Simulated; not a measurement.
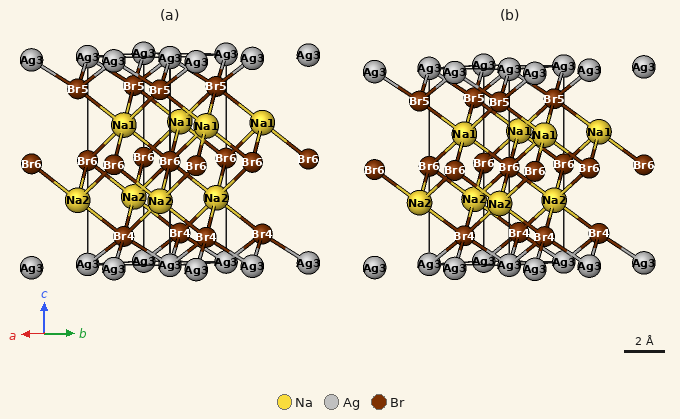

The structure of crystalline Na2AgBr3 (built on the K2NaCl3-164 type type) before (left) and after (right) a relaxation, at one scale.

Style: ball-and-stick. Shown: the cell of the calculation, repeated 2 × 2 × 1 with one cell outlined, from a free direction.

Computed with DFT, PBEsol, plane waves, PAW. Set-up: plane-wave cutoff 420 eV; k-point mesh 6 × 6 × 2; occupations fermi dirac; smearing width 0.03 eV; no spin polarisation; cell and atoms relaxed; force threshold 0.01 eV/Å; at most 120 steps.

Q: Summarise the run.

A: The largest moves relative to the cell, 0.11 Å, are those of Br4 and Br5. Br4 goes along +c. Largest moves by element: Br 0.11 Å, Na 0.06 Å. Ag stays in place. The drawn cell changes as follows: a = b 4.278 → 4.159 Å (−2.8 %), c 10.580 → 9.977 Å (−5.7 %); the volume changes by −10.9 %. Near-neighbour distances that change, for instance: Na1–Br6 3.112 → 2.955 Å, Na1–Br5 3.106 → 2.957 Å, Ag3–Br4 2.896 → 2.853 Å. Bond angles that change, for instance: Na1–Br5–Ag3 174.2° → 177.0°, Na1–Br6–Na2 93.2° → 90.5°, Br5–Na1–Br6 93.1° → 90.6°. The space group stays P-3m1 (No. 164). The energy falls by 0.169 eV per cell of the calculation in 5 accepted moves (6 points after the start). The largest force component goes from 0.15 to 0.00082 eV/Å. The pressure goes from −2.24 to 0.01 GPa. At 1 point the geometry stayed and the basis and grid were re-selected for the new cell (energy shift of 2.1 meV per cell of the calculation at most each time). The run took 8.6 s on 2 threads of Intel(R) Xeon(R) 6975P-C (Granite Rapids) (shared host), peak memory 0.52 GiB.
